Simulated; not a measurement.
BHF₃: several calculations on one system

Part 1: Relaxation

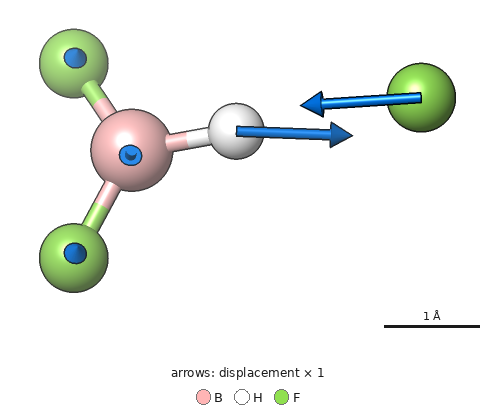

This is a relaxation of BHF₃ (multiplicity 2). The starting structure is drawn; blue arrows show the displacements, at their true length. The two geometries are superimposed by the best rigid fit.

A ball-and-stick model, seen at a tilt.

The run was meant to prepare an end point of a later path (reaction) calculation, from a guessed geometry; whether the relaxed structure still is that end point isn't judged here.

Method: UKS PBE0/6-31G*.

Input file:
```yaml
crystal:
  periodic: [false, false, false]
  atoms:
    - { symbol: B, position_ang: [0.0, -0.000216, -0.079059] }
    - { symbol: H, position_ang: [0.0, 0.000108, 1.114881] }
    - { symbol: F, position_ang: [1.132832, 6.5e-05, -0.743102] }
    - { symbol: F, position_ang: [-1.132832, 6.5e-05, -0.743102] }
    - { symbol: F, position_ang: [0.0, -2.2e-05, 3.230382] }
magnetization:
  spin_polarized: true
  initial_magnetization: 1
basis:
  gaussian: { orbitals: "6-31G*" }
hamiltonian:
  xc: pbe0
relax:
  f_tol: 0.03
  max_steps: 50
```

Command:
```bash
dft run input.yaml --threads 1 --pin off --max-ram 2048MiB --backend cpu --events-out ev --progress --plain --runs-dir out
```

> Describe the change and its energy.

Over 28 accepted moves (34 points after the start) the energy falls by 0.813 eV. The largest force component goes from 0.23 to 0.018 eV/Å. The line search rejected the trial steps at points 7, 10, 17, 23, 25, 31 of the run, counted from 0. F5 moves most after the best rigid fit: 1.30 Å. Largest moves by element: F 1.30 Å, H 1.24 Å, B 0.32 Å. Some distances before and after: B1–H2 1.194 → 2.463 Å, H2–F5 2.116 → 0.935 Å. New bonds form, among them: H2–F5 (2.12 → 0.94 Å). Bonds break, among them: B1–H2 (1.19 → 2.46 Å).

Part 2: Relaxation

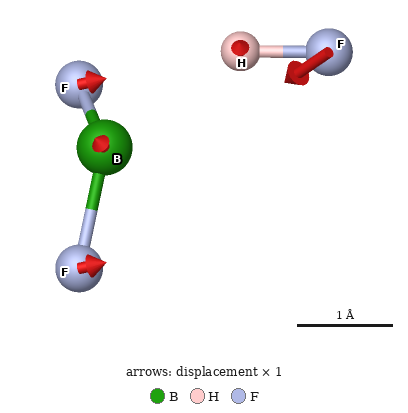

A relaxation of BHF₃ (multiplicity 2). The starting structure is drawn; red arrows show the displacements, at their true length. The two geometries are superimposed by the best rigid fit.

The picture is a ball-and-stick view, seen from a free direction.

The run was meant to prepare an end point of a later path (reaction) calculation, from a guessed geometry; whether the relaxed structure still is that end point isn't judged here.

All numbers below come from UKS PBE0/6-31G*. Settings: collinear spin; force threshold 0.03 eV/Å; at most 50 steps.

Q: Atoms of which element are displaced furthest, and by how much?

A: Fluorine: up to 0.77 Å, against 0.21 Å for boron.

Q: What did the optimiser do to the structure, and how much energy did it gain?

A: The atom that moves furthest after the best rigid fit is an F atom (0.77 Å). Largest moves by element: F 0.77 Å, B 0.21 Å, H 0.18 Å. Some distances before and after: B–F 1.307 → 1.316 Å, F–H 0.929 → 0.935 Å. The energy falls by 0.068 eV in 15 accepted moves (19 points after the start). The largest force component goes from 0.28 to 0.028 eV/Å. The line search rejected the trial steps at points 2, 9, 11, 15 of the run, counted from 0. The run took 39 s on 1 thread of Arm Neoverse V2, on a shared host, peak memory 0.14 GiB.

Limits of the set-up: the start holds two separate molecules, 2.4 Å apart at their closest, whose relative position is a soft coordinate and is computed without a dispersion correction.

Part 3: Path

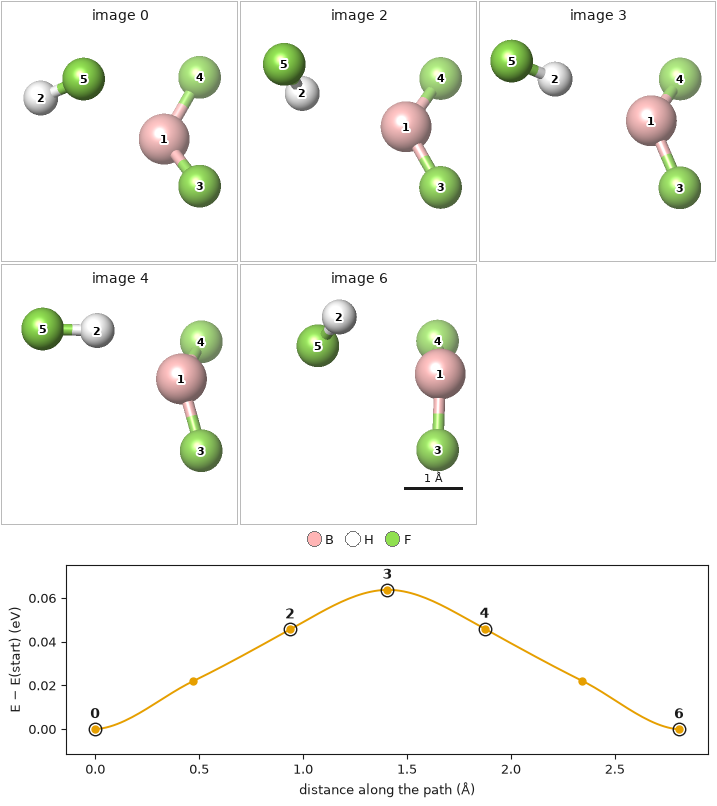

A nudged-elastic-band calculation for BHF3 (multiplicity 2), made up at the start of BF2 and HF. Images are numbered from 0 (start) to 6 (end). A ball-and-stick model, seen at a tilt.

Theory: UKS PBE0/6-31G*.

Input
```yaml
crystal:
  periodic: [false, false, false]
  atoms:
    - { symbol: B, position_ang: [-9.0e-06, -0.297758, -0.22553] }
    - { symbol: H, position_ang: [2.8e-05, -0.539714, 2.225378] }
    - { symbol: F, position_ang: [1.143829, 0.239891, -0.591162] }
    - { symbol: F, position_ang: [-1.143831, 0.239908, -0.591188] }
    - { symbol: F, position_ang: [-1.7e-05, 0.357673, 1.962502] }
magnetization:
  spin_polarized: true
  initial_magnetization: 1
basis:
  gaussian: { orbitals: "6-31G*" }
hamiltonian:
  xc: pbe0
neb:
  order_check: false
  images: 5
  f_tol: 0.05
  max_iterations: 60
  final_atoms:
    - { symbol: B, position_ang: [0.00058167, 0.4378284, -0.14629911] }
    - { symbol: H, position_ang: [-0.00484178, 0.21724819, 2.28199671] }
    - { symbol: F, position_ang: [1.14481391, -0.01540553, -0.6133068] }
    - { symbol: F, position_ang: [-1.14404652, -0.01876367, -0.60936381] }
    - { symbol: F, position_ang: [0.00349272, -0.62090738, 1.86697301] }
  initial_path:
    images:
      - { positions_ang: [[-9.0e-06, -0.297758, -0.22553], [2.8e-05, -0.539714, 2.225378], [1.143829, 0.239891, -0.591162], [-1.143831, 0.239908, -0.591188], [-1.7e-05, 0.357673, 1.962502]] }
      - { positions_ang: [[-5.39e-06, -0.19505923, -0.15032129], [1.77e-05, -0.36528838, 1.96353439], [1.14358733, 0.16746135, -0.61403673], [-1.14358601, 0.16747823, -0.61405645], [-1.363e-05, 0.22540803, 2.19488008]] }
      - { positions_ang: [[-1.79e-06, -0.09236047, -0.07511258], [7.4e-06, -0.19086277, 1.70169078], [1.14334566, 0.09503171, -0.63691145], [-1.14334101, 0.09504847, -0.63692491], [-1.026e-05, 0.09314306, 2.42725817]] }
      - { positions_ang: [[1.82e-06, 0.0103383, 9.612e-05], [-2.9e-06, -0.01643715, 1.43984717], [1.14310398, 0.02260206, -0.65978618], [-1.14309602, 0.0226187, -0.65979336], [-6.89e-06, -0.03912191, 2.65963625]] }
      - { positions_ang: [[0.0001951, 0.152835, -0.04870229], [-0.00161586, 0.06145796, 1.72056368], [1.14367396, 0.00993286, -0.64429306], [-1.14341285, 0.00882458, -0.64298351], [0.00115965, -0.2330504, 2.39541517]] }
      - { positions_ang: [[0.00038839, 0.2953317, -0.0975007], [-0.00322882, 0.13935308, 2.0012802], [1.14424394, -0.00273633, -0.62879993], [-1.14372969, -0.00496955, -0.62617366], [0.00232619, -0.42697889, 2.13119409]] }
      - { positions_ang: [[0.00058167, 0.4378284, -0.14629911], [-0.00484178, 0.21724819, 2.28199671], [1.14481391, -0.01540553, -0.6133068], [-1.14404652, -0.01876367, -0.60936381], [0.00349272, -0.62090738, 1.86697301]] }
```

Launched with:
```bash
dft run input.yaml --threads 1 --pin off --max-ram 2048MiB --backend cpu --events-out ev --progress --plain --runs-dir out
```

### What happens along the path, and what is the barrier?

The two ends have the same energy, and the highest point, image 3, lies 0.064 eV above the start. No bond forms or breaks between the ends. Among the angles between lasting bonds that change up to the highest image: F3–B1–F4 120.8° → 123.0°. The band converged in 19 iterations. The largest component of the band force went from 79 to 0.045 eV/Å. The climbing image converged on the top of the path. Its vibrational analysis gives 2 imaginary modes over 30i cm⁻¹, so it isn't confirmed as a transition state.

Limits of the set-up: the start holds two separate molecules, 2.3 Å apart at their closest, whose relative position is a soft coordinate and is computed without a dispersion correction.
